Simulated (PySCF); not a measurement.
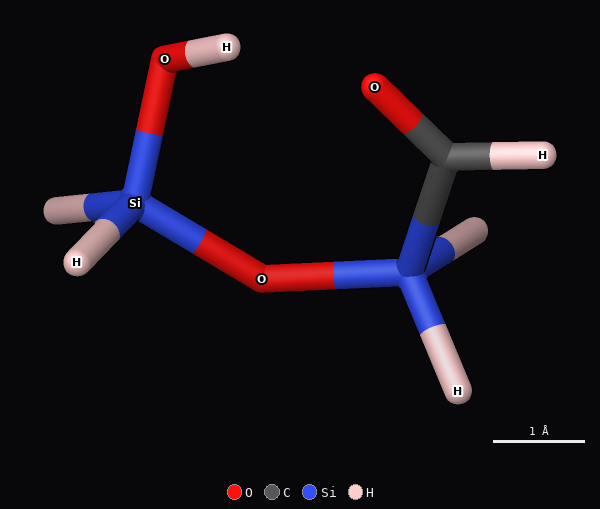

**Figure 1.** The structure (stick view, seen at a tilt). Bond lengths as drawn: C–H 1.13 Å, C–O 1.21 Å, C–Si 1.93 Å, H–O 0.97 Å, H–Si 1.48 to 1.49 Å and O–Si 1.64 to 1.67 Å.

Core-level calculation, with input and output: CH₆O₃Si₂

- system: CH₆O₃Si₂, SMILES O=C[SiH2]O[SiH2]O
- method: delta-SCF UKS HF, pcX-2 on the ionised atom, pcseg-1 elsewhere, spin-free X2C (PySCF 2.14.0)

The run did not end well.

Input file:
```
{"job": {"kind": "xps", "xc": "HF"}, "charge": 0, "multiplicity": 1}
O     -1.137314     1.249207     1.510758
C     -1.703105     0.218652     1.215622
Si    -0.887294    -1.218521     0.210190
O      0.544395    -0.723236    -0.419089
Si     1.727814     0.449055    -0.251732
O      1.650767     1.119832     1.249840
H     -2.770636     0.081482     1.546166
H     -0.737072    -2.361439     1.158783
H     -1.849821    -1.587421    -0.866755
H      1.487488     1.436078    -1.342847
H      3.052768    -0.201764    -0.389453
H      0.757192     1.430334     1.478730
```

The first line tells a small driver script what to run in PySCF; the rest is the geometry in Å.

Run on 1 CPU thread, shared host.

Launch command:
```bash
OMP_NUM_THREADS=1 python <driver script> task.json out
```

What the program printed:
```
ground state, core basis on atom 0 (O), 153 functions
  cycle   1  E = -844.92895709  |g| = 9.23e-01
  cycle   2  E = -845.04182375  |g| = 6.94e-01
  cycle   3  E = -845.12804984  |g| = 8.23e-02
  cycle   4  E = -845.13029487  |g| = 3.83e-02
  cycle   5  E = -845.13068393  |g| = 9.75e-03
  cycle   6  E = -845.13074564  |g| = 5.30e-03
  cycle   7  E = -845.13076297  |g| = 1.79e-03
  cycle   8  E = -845.13076506  |g| = 5.53e-04
  cycle   9  E = -845.13076523  |g| = 1.95e-04
  E(ground) = -845.13076523 Eh
hole in O 1s of atom 0
  cycle   1  E = -824.51997643  |g| = 2.20e+00
[... 289 cycles left out ...]
  cycle   5  E = -845.13626165  |g| = 1.74e-04
  E(ground) = -845.13626165 Eh
hole in O 1s of atom 5
  cycle   1  E = -824.57785395  |g| = 2.20e+00
  cycle   2  E = -825.11554379  |g| = 1.13e+00
  cycle   3  E = -825.37962905  |g| = 9.84e-02
  cycle   4  E = -825.38232391  |g| = 2.34e-02
  cycle   5  E = -825.38264383  |g| = 1.47e-02
  cycle   6  E = -825.38280725  |g| = 5.12e-03
  cycle   7  E = -825.38283708  |g| = 1.48e-03
  cycle   8  E = -825.38283914  |g| = 7.19e-04
  cycle   9  E = -825.38283952  |g| = 2.63e-04
  E(ion) = -825.38283952 Eh   <S^2> = 0.7676   hole on atom = 1.000   binding energy = 537.518 eV
```

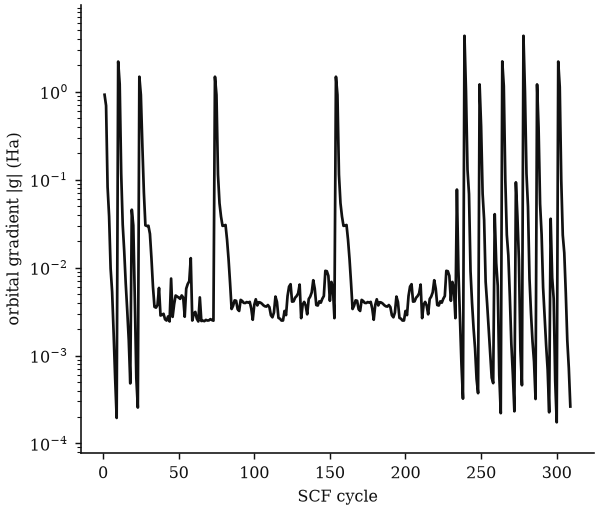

**Figure 2.** Convergence of the self-consistent field: orbital gradient |g| against the SCF cycle. All cycles printed in the log are drawn one after another.

What the run reported:

| quantity | value |
| --- | --- |
| outcome | not converged |
| wall time | 68 s |
| peak memory | 0.64 GiB |

The run did not converge. At least one of its steps failed, so the values that rest on that step are not results. The core-hole state is spin-contaminated. Checks after the run noted: C1s on atom 1: valence filled by overlap, may be an excited ion; C1s on atom 1: not converged or hole moved.

Hardware used: one thread of AMD EPYC 7R43. The machine was shared with other jobs.
